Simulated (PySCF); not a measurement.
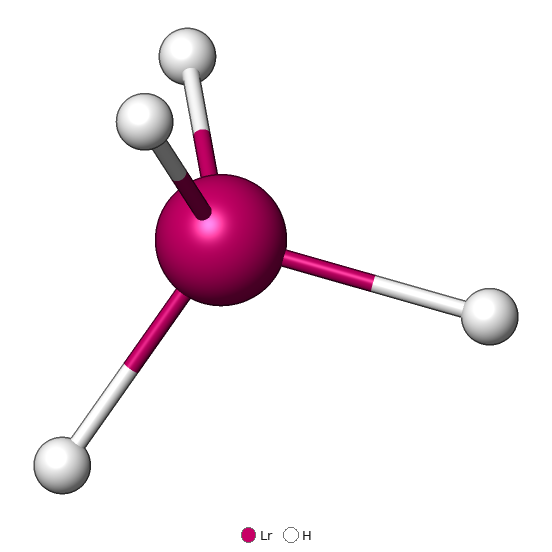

Charge −1, singlet. Sticks follow a distance rule. Harmonic vibrations computed with RKS-based PBE0, Lr Stuttgart RSC 1997 with ECP60, H def2-TZVP; scalar-relativistic core potentials; density fitting (PySCF 2.14.0) at a stationary point of the same level.

**Is this a minimum or a saddle point?**

A minimum: no imaginary frequency, and the lowest mode lies at 481 cm⁻¹.

**List the wavenumbers.**

9 modes: 481, 481, 481, 541, 541, 1275, 1275, 1275, 1388 cm⁻¹.

The search tried a few shapes and spins; others may lie lower.

Time and hardware: the PySCF run behind this (5 atoms in its input) took 36 s of wall time on 4 threads of Intel Xeon Platinum 8259CL (Skylake/Cascade Lake). The host was shared with other jobs, which can slow a run.
